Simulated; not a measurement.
C3H11NSi (SMILES CC[SiH2]NC)

| atom | x (Å) | y (Å) | z (Å) |
| --- | --- | --- | --- |
| C | 0.7011 | -1.7980 | 0.4449 |
| C | 1.4571 | -0.7311 | -0.3780 |
| Si | 0.3626 | 0.6406 | -1.1114 |
| N | -0.5493 | 1.5166 | 0.0988 |
| C | -1.7764 | 1.0547 | 0.7441 |
| H | -0.0934 | -2.2912 | -0.1541 |
| H | 1.3793 | -2.5970 | 0.8108 |
| H | 0.2146 | -1.3492 | 1.3352 |
| H | 1.9958 | -1.2090 | -1.2277 |
| H | 2.2386 | -0.2472 | 0.2478 |
| H | 1.2266 | 1.6659 | -1.7913 |
| H | -0.5459 | -0.0085 | -2.1318 |
| H | -0.4327 | 2.5320 | 0.1202 |
| H | -1.8072 | 1.3247 | 1.8237 |
| H | -2.7086 | 1.4528 | 0.2753 |
| H | -1.8403 | -0.0503 | 0.6924 |

Computed with RKS BLYP-D4/def2-SVP.

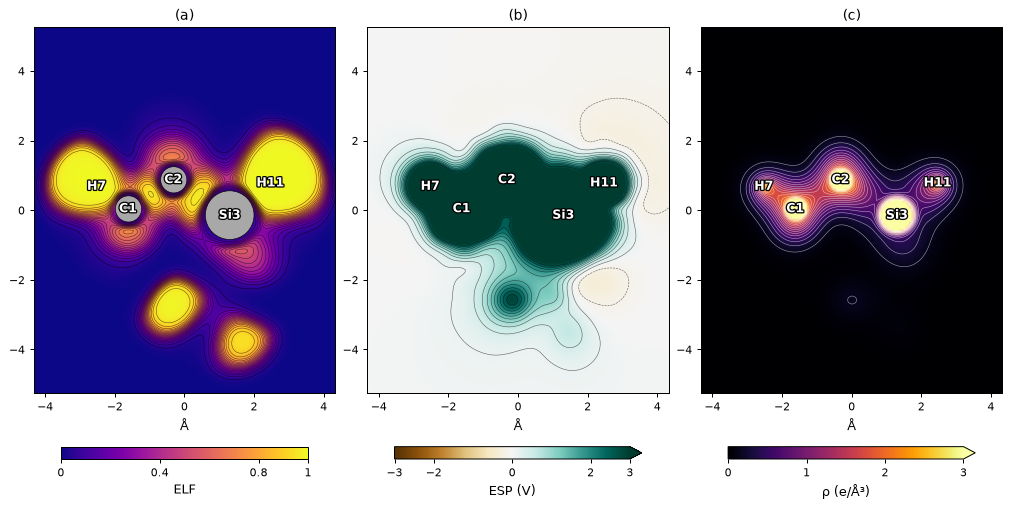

Figure 1. (a) electron localisation function; (b) molecular electrostatic potential; (c) total electron density on the plane of atoms C2, C1 and H7. Grey discs cover the atomic cores in the ELF map.

Question: What does the map show?

Answer: The section cuts through C, Si and H sites.
C–C (1.55 Å): ρ is about 1.6 e/Å³ halfway; the ELF peaks at about 0.95 between the atoms: localised, covalent bonding.
C–Si (1.90 Å): ρ at the midpoint is about 0.93 e/Å³; the ELF peaks at about 0.95 between the atoms, as expected for a covalent bond.
C–H (1.11 Å): ρ at the midpoint is about 1.9 e/Å³; the ELF climbs to about 1 towards the hydrogen, as it does in any bond to H (an ordinary covalent bond to hydrogen).
Si–H (1.50 Å): the density is about 0.74 e/Å³ at the midpoint; the ELF climbs to about 1 towards the hydrogen.
In this plane, outside the dense part of the molecule, the potential is most negative (−0.4 V) near N4, which lies off the plane.

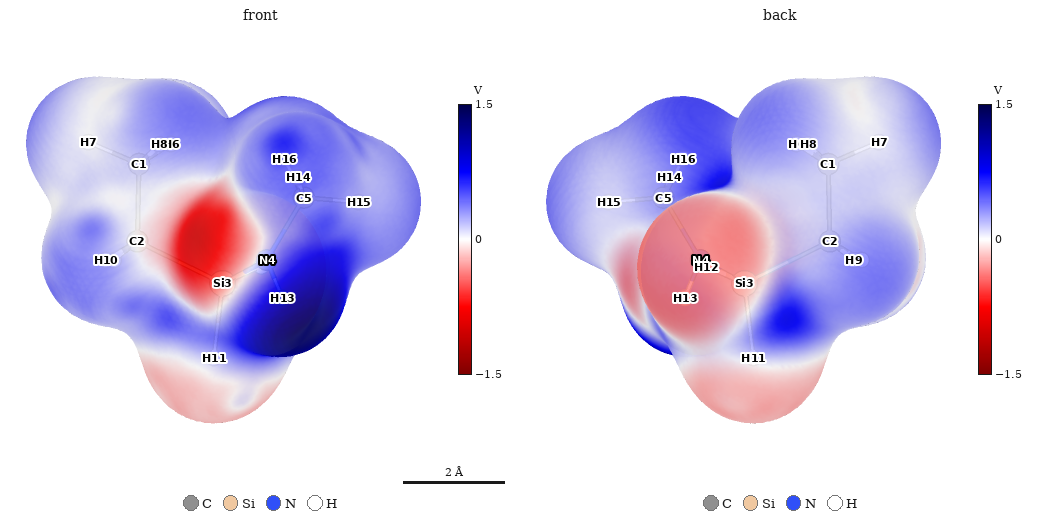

Figure 2. The molecular electrostatic potential painted on the density surface at 0.002 e/bohr³, seen from the front and from behind; the colour scale runs from red (negative) to blue (positive).

Question: Where is the surface potential most negative and most positive?

Answer: The most negative region (about −0.9 V) lies over N4, the most positive (about +1.4 V) over H13.

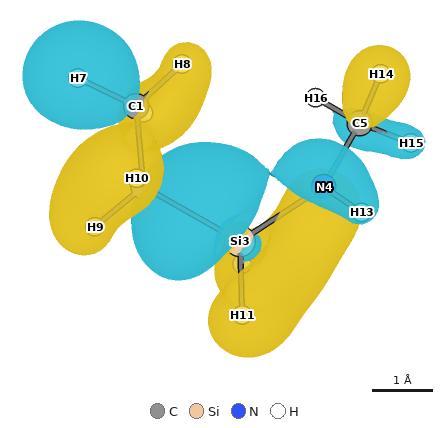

Figure 3. The HOMO−1 at ±0.08 Å⁻³ᐟ² (yellow and cyan are the two phases), seen at a tilt.

Question: Where does this orbital lie, and at what energy?

Answer: By Hirshfeld shares it lies mainly on C2 (about 30 %), Si3 (about 25 %), C1 (about 10 %), H7 (about 10 %) and N4 (about 5 %). Its energy is −6.87 eV.

Run time: the BLYP-D4/def2-SVP relaxation behind this (16 atoms in its input) took 44 s of wall time on 2 threads of Intel Xeon 6975P-C (Granite Rapids), with a peak memory of 0.19 GiB. The command was `dft run input.yaml --threads 2 --pin off --max-ram 3072MiB --backend cpu --events-out ev --progress --plain --runs-dir out`. The host was shared, and the program was a development build.
